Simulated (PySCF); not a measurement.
# C2H8Si2: NMR shifts, electronic excitations and K edges in gas and solvents

Aim: compute the NMR shifts, electronic excitations and K edges of C2H8Si2 (`[SiH3]/C=C\[SiH3]`), and see what a dielectric continuum does where one was used.

The runs use PySCF 2.14.0, with density-fitted response routines of our own; the level of theory stands in each step. All values are computed, except where a source is named. Atoms count from 0, in the outputs and in this text.

## 1. The starting structure

12 atoms, charge 0, multiplicity 1; geometry from: GFN2-xTB.

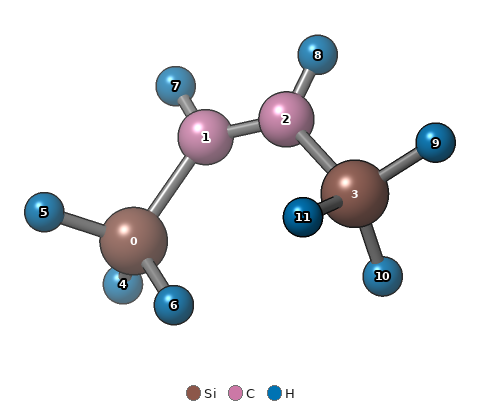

As it starts; silicon brown, carbon pink, hydrogen blue, atoms numbered; sticks join atoms by distance.

## 2. Relaxing the molecule at PBE0-D3(BJ)/def2-SVP

Job settings and geometry (Å):

```
{"job": {"xc": "PBE0", "basis": "def2-SVP", "d3": "d3bj", "grid": 1, "kind": "geom"}, "charge": 0, "multiplicity": 1}
Si     1.794982    -0.483442    -0.291731
C      0.690503     0.982702     0.115318
C     -0.632906     1.006180     0.262629
Si    -1.828272    -0.441324     0.107197
H      2.710565    -0.693433     0.835711
H      2.580471    -0.140707    -1.483207
H      1.020900    -1.699212    -0.535643
H      1.230664     1.919436     0.244405
H     -1.095890     1.961153     0.502368
H     -3.186717     0.091947     0.254809
H     -1.577704    -1.422369     1.166583
H     -1.705397    -1.081617    -1.204466
```

Launch:

```bash
> OMP_NUM_THREADS=1 python probes_run.py task.json out
```

The driver reads the jobs from task.json and runs them one after another.

Log:

```text
step   0  E = -659.38255633  max force = 0.012730
step   1  E = -659.38504389  max force = 0.001767
step   2  E = -659.38499278  max force = 0.002222
step   3  E = -659.38510099  max force = 0.000995
step   4  E = -659.38511349  max force = 0.000471
step   5  E = -659.38511893  max force = 0.000287
optimisation converged
```

It took 15 s on 1 thread, shared host.

Relaxation path: (the energy doesn't fall at every step)

```
step  energy from step 0 (eV)  largest force component (eV/Å)
   0                   0.0000                          0.6546
   1                  -0.0677                          0.0909
   2                  -0.0663                          0.1143
   3                  -0.0692                          0.0512
   4                  -0.0696                          0.0242
   5                  -0.0697                          0.0148
```

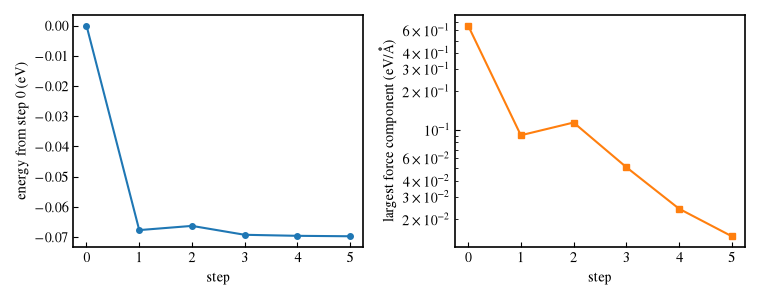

Energy and force, step by step.

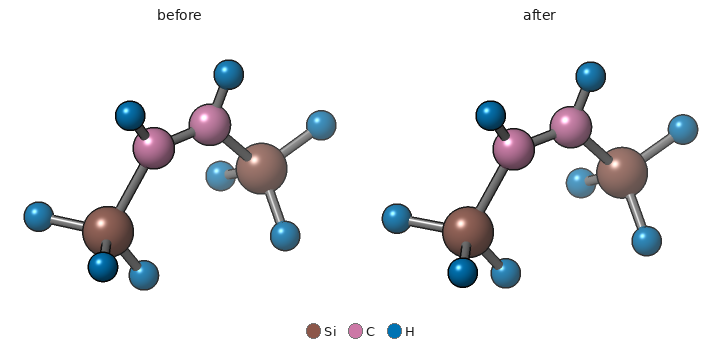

Before and after, at one scale.

Close pairs (by a distance rule), those that changed most:

```
   bond  before (Å)  after (Å)  change (Å)
 Si0–H6       1.462      1.494      +0.032
Si3–H10       1.465      1.495      +0.030
Si3–H11       1.465      1.495      +0.030
 Si0–H4       1.467      1.495      +0.028
 Si0–H5       1.468      1.495      +0.027
 Si3–H9       1.467      1.494      +0.027
  C1–C2       1.332      1.346      +0.014
  C2–H8       1.088      1.100      +0.012
```

The next job starts from the end point, and lists it.

```
                         at the end point                value
rotational constants (GHz, main isotopes)  8.608, 2.167, 1.804
                        dipole moment (D)                 0.78
```

## 3. Shielding tensors: PBE0/pcSseg-1 in acetone

Job settings and geometry (Å):

```
{"job": {"kind": "nmr", "xc": "PBE0", "basis": "pcSseg-1", "solvent": "acetone", "pop": true}, "charge": 0, "multiplicity": 1}
Si     1.725262    -0.522149    -0.266330
C      0.640753     0.960120     0.109245
C     -0.698989     0.961086     0.236320
Si    -1.872456    -0.504336     0.055733
H      2.675027    -0.762153     0.863636
H      2.529986    -0.275532    -1.502096
H      0.881557    -1.739084    -0.461621
H      1.164839     1.918122     0.245781
H     -1.180802     1.921568     0.472168
H     -3.269493    -0.001629     0.220723
H     -1.614744    -1.544707     1.098434
H     -1.751952    -1.143771    -1.289828
```

Level: GIAO PBE0/pcSseg-1 NMR shielding, non-relativistic, IEF-PCM acetone.

Log:

```text
coarse grid: 10384 points
cycle   1  E = -659.5438785498  dE = -7.066e-02  |g| = 2.724e-01  |ddm| = 2.984e+00
cycle   2  E = -659.5403755614  dE =  3.503e-03  |g| = 2.912e-01  |ddm| = 4.931e-01
cycle   3  E = -659.5634987650  dE = -2.312e-02  |g| = 2.297e-02  |ddm| = 2.877e-01
cycle   4  E = -659.5636514118  dE = -1.526e-04  |g| = 5.199e-03  |ddm| = 2.961e-02
cycle   5  E = -659.5636561511  dE = -4.739e-06  |g| = 1.208e-03  |ddm| = 7.193e-03
final grid: 89248 points
cycle   6  E = -659.5866690883  dE = -9.259e-06  |g| = 4.884e-03  |ddm| = 1.440e-02
cycle   7  E = -659.5866652390  dE =  3.849e-06  |g| = 6.106e-03  |ddm| = 9.657e-03
cycle   8  E = -659.5866753909  dE = -1.015e-05  |g| = 7.594e-04  |ddm| = 5.380e-03
cycle   9  E = -659.5866755202  dE = -1.293e-07  |g| = 2.181e-04  |ddm| = 6.799e-04
cycle  10  E = -659.5866755324  dE = -1.221e-08  |g| = 2.711e-05  |ddm| = 1.900e-04
cycle  11  E = -659.5866755326  dE = -1.618e-10  |g| = 4.936e-06  |ddm| = 4.224e-05
converged SCF energy = -659.5866755326

GIAO shielding tensors (ppm)
atom      isotropic    diamagn.    paramagn.     s11        s22        s33       span
  0 Si     429.564     880.261    -450.697    407.443    418.093    463.157     55.714
  1 C       28.110     259.676    -231.565    -95.153      5.896    173.588    268.740
  2 C       31.629     258.665    -227.035    -87.533     10.273    172.147    259.680
  3 Si     432.818     879.764    -446.945    412.662    424.803    460.990     48.328
  4 H       27.135      28.472      -1.337     24.580     24.983     31.843      7.263
  5 H       27.134      28.440      -1.305     24.557     24.989     31.856      7.299
  6 H       26.929      29.777      -2.847     23.264     27.393     30.131      6.867
  7 H       23.911      30.160      -6.249     22.208     23.040     26.485      4.277
  8 H       24.026      30.184      -6.158     22.525     22.825     26.728      4.204
  9 H       27.213      28.363      -1.149     24.352     25.334     31.954      7.602
 10 H       27.004      28.984      -1.980     23.907     25.999     31.105      7.198
 11 H       26.975      29.061      -2.086     23.814     26.179     30.933      7.120
```

It took 7 s on 1 thread, shared host.

The references, computed at this level on geometries of the same kind, shield at (ppm): 1H TMS 31.24, 13C TMS 185.4, 29Si TMS 351.8. Their shielding less the atom's gives the shift. The references are single molecules in the same continuum. Atoms listed in one row are averaged.

```
                   atoms                        environment  σ (ppm)  δ (ppm)
                  C1, C2                          alkene CH     29.9    155.6
                  H7, H8           hydrogen on an alkene CH    23.97     7.27
H4, H5, H6, H9, H10, H11  hydrogen on a silicon bonded to C    27.07     4.18
                Si0, Si3           silicon bonded to C, 3 H    431.2    -79.4
```

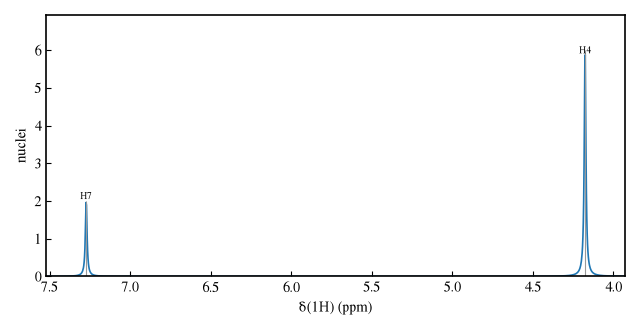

1H lines at the computed shifts, without couplings. Lines are broadened to a width of 0.01 ppm (Lorentzian).

Charges from the same density, by scheme (e):

```
   atoms  Mulliken    IAO  Hirshfeld  ESP fit
Si0, Si3      0.51   0.58       0.30     0.40
  C1, C2     -0.42  -0.40      -0.13    -0.28
```

ESP fit charges:

```
atom  value (e)
 Si0       0.46
  C1      -0.33
  C2      -0.23
 Si3       0.35
  H4      -0.11
  H5      -0.11
  H6      -0.10
  H7       0.18
  H8       0.15
  H9      -0.10
 H10      -0.08
 H11      -0.08
```

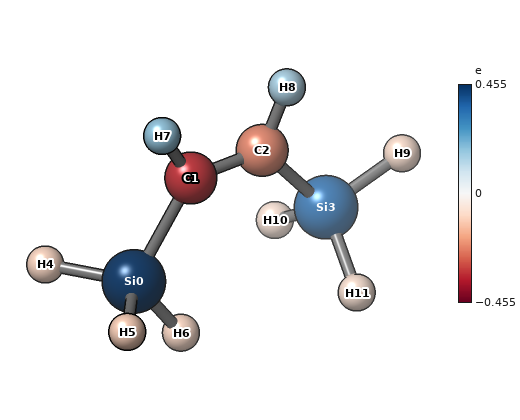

ESP fit charges, as colours on the atoms.

Mayer bond orders: Si0–C1 0.91, C1–C2 1.94, C2–Si3 0.89.

## 4. Shielding tensors: PBE0/pcSseg-1 in chloroform

The job, as its differences from that of step 3:

```diff
@@ -1,2 +1,2 @@
-{"job": {"kind": "nmr", "xc": "PBE0", "basis": "pcSseg-1", "solvent": "acetone", "pop": true}, "charge": 0, "multiplicity": 1}
+{"job": {"kind": "nmr", "xc": "PBE0", "basis": "pcSseg-1", "solvent": "chloroform", "pop": false}, "charge": 0, "multiplicity": 1}
 Si     1.725262    -0.522149    -0.266330
```

Method: GIAO PBE0/pcSseg-1 NMR shielding, non-relativistic, IEF-PCM chloroform.

Log:

```text
coarse grid: 10384 points
cycle   1  E = -659.5434180564  dE = -7.028e-02  |g| = 2.734e-01  |ddm| = 2.984e+00
cycle   2  E = -659.5394432460  dE =  3.975e-03  |g| = 2.945e-01  |ddm| = 4.981e-01
cycle   3  E = -659.5631294554  dE = -2.369e-02  |g| = 2.365e-02  |ddm| = 2.959e-01
cycle   4  E = -659.5632922929  dE = -1.628e-04  |g| = 5.390e-03  |ddm| = 3.099e-02
cycle   5  E = -659.5632975898  dE = -5.297e-06  |g| = 1.214e-03  |ddm| = 7.430e-03
final grid: 89248 points
cycle   6  E = -659.5863136689  dE = -9.257e-06  |g| = 4.897e-03  |ddm| = 1.440e-02
cycle   7  E = -659.5863096224  dE =  4.047e-06  |g| = 6.161e-03  |ddm| = 9.833e-03
cycle   8  E = -659.5863199910  dE = -1.037e-05  |g| = 7.836e-04  |ddm| = 5.542e-03
cycle   9  E = -659.5863201296  dE = -1.386e-07  |g| = 2.255e-04  |ddm| = 7.113e-04
cycle  10  E = -659.5863201428  dE = -1.315e-08  |g| = 2.746e-05  |ddm| = 1.994e-04
cycle  11  E = -659.5863201429  dE = -1.593e-10  |g| = 5.210e-06  |ddm| = 4.244e-05
converged SCF energy = -659.5863201429

GIAO shielding tensors (ppm)
atom      isotropic    diamagn.    paramagn.     s11        s22        s33       span
  0 Si     429.613     880.271    -450.658    407.622    417.970    463.247     55.626
  1 C       28.378     259.637    -231.259    -94.995      6.778    173.352    268.347
  2 C       31.825     258.618    -226.793    -87.422     10.940    171.957    259.379
  3 Si     432.811     879.770    -446.959    412.885    424.536    461.013     48.129
  4 H       27.131      28.463      -1.332     24.571     24.979     31.842      7.271
  5 H       27.131      28.431      -1.300     24.549     24.986     31.856      7.307
  6 H       26.918      29.764      -2.846     23.247     27.381     30.126      6.878
  7 H       23.966      30.225      -6.259     22.239     23.114     26.544      4.305
  8 H       24.074      30.244      -6.170     22.547     22.891     26.783      4.236
  9 H       27.213      28.353      -1.140     24.347     25.336     31.956      7.609
 10 H       26.991      28.968      -1.976     23.891     25.984     31.099      7.208
 11 H       26.962      29.044      -2.082     23.797     26.163     30.927      7.130
```

It took 5.7 s on 1 thread, shared host.

This run: δ C1 155.1, Si0 -79.4, H7 7.23, H4 4.19 ppm (means over like atoms).

## 5. TDDFT and polarisability: CAM-B3LYP/def2-SVPD

The job, as its differences from that of step 4:

```diff
@@ -1,2 +1,2 @@
-{"job": {"kind": "nmr", "xc": "PBE0", "basis": "pcSseg-1", "solvent": "chloroform", "pop": false}, "charge": 0, "multiplicity": 1}
+{"job": {"kind": "uv", "xc": "CAM-B3LYP", "basis": "def2-SVPD", "dynamic": true, "nstates": 6, "ntriplets": 0}, "charge": 0, "multiplicity": 1}
 Si     1.725262    -0.522149    -0.266330
```

Method: TDDFT CAM-B3LYP/def2-SVPD, vertical, gas phase, core orbitals frozen in the response.

Log:

```text
coarse grid: 10384 points
cycle   1  E = -659.5794328832  dE = -7.903e-02  |g| = 2.398e-01  |ddm| = 3.909e+00
cycle   2  E = -659.5898769172  dE = -1.044e-02  |g| = 1.680e-01  |ddm| = 6.582e-01
cycle   3  E = -659.5976787749  dE = -7.802e-03  |g| = 3.400e-02  |ddm| = 2.948e-01
cycle   4  E = -659.5980546502  dE = -3.759e-04  |g| = 6.648e-03  |ddm| = 7.839e-02
cycle   5  E = -659.5980694886  dE = -1.484e-05  |g| = 8.380e-04  |ddm| = 1.775e-02
cycle   6  E = -659.5980698043  dE = -3.157e-07  |g| = 2.993e-04  |ddm| = 3.010e-03
final grid: 89248 points
cycle   7  E = -659.6887557521  dE = -8.945e-06  |g| = 1.607e-03  |ddm| = 4.189e-02
cycle   8  E = -659.6887558787  dE = -1.266e-07  |g| = 1.521e-03  |ddm| = 5.398e-03
cycle   9  E = -659.6887565308  dE = -6.521e-07  |g| = 9.725e-05  |ddm| = 1.880e-03
cycle  10  E = -659.6887565321  dE = -1.274e-09  |g| = 9.669e-05  |ddm| = 3.283e-04
cycle  11  E = -659.6887565346  dE = -2.438e-09  |g| = 8.045e-06  |ddm| = 1.180e-04
cycle  12  E = -659.6887565346  dE = -3.877e-11  |g| = 2.259e-06  |ddm| = 3.026e-05
converged SCF energy = -659.6887565346

Static polarisability (au): isotropic 81.548, principal 65.754 75.832 103.058

Singlet excitations
state   eV       nm        f      main configurations
  1   5.8330    212.6   0.00305   H-1->L 0.96
  2   6.4305    192.8   0.36906   H->L 0.96
  3   7.2345    171.4   0.00374   H->L+1 0.69, H->L+2 0.25
  4   7.5300    164.7   0.00378   H-4->L 0.33, H-2->L 0.31, H-6->L 0.30
  5   7.7794    159.4   0.00059   H-2->L 0.54, H-4->L 0.13, H-6->L 0.10
  6   7.9071    156.8   0.00563   H->L+3 0.37, H->L+2 0.24, H-2->L 0.11
```

Run time: 11 s. Hardware: 1 thread, shared host.

The orbitals next to the gap, with their largest atomic shares:

```
orbital      eV                         atoms
 HOMO−3  -11.16  Si3 22 %, Si0 21 %, H10 15 %
 HOMO−2  -10.86   Si3 28 %, H9 23 %, Si0 15 %
 HOMO−1   -9.86    C2 23 %, C1 22 %, Si3 13 %
   HOMO   -9.26     C1 33 %, C2 33 %, Si3 8 %
   LUMO   -0.03    C2 31 %, C1 28 %, Si3 14 %
 LUMO+1    1.06   Si0 26 %, Si3 21 %, C1 10 %
 LUMO+2    1.42   Si3 24 %, Si0 16 %, H6 10 %
```

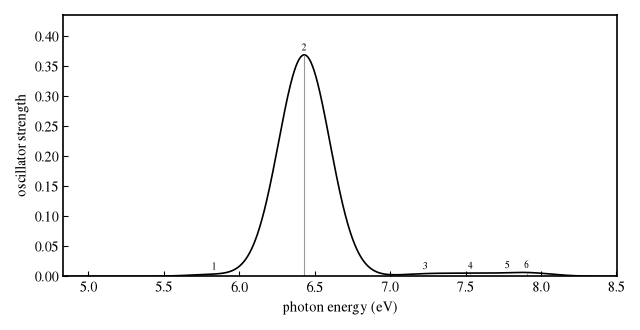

Absorption spectrum from the 6 singlet states computed; above the last one it falls off for lack of states. Lines are broadened to a width of 0.40 eV (Gaussian).

Further results of this job:

```
           property  computed
  dipole moment (D)      0.77
polarisability (Å³)     12.08
 HOMO–LUMO gap (eV)      9.24
      −ε(HOMO) (eV)      9.26
C6 with itself (au)      2248
```

(Part 1 of 2 ends here.)
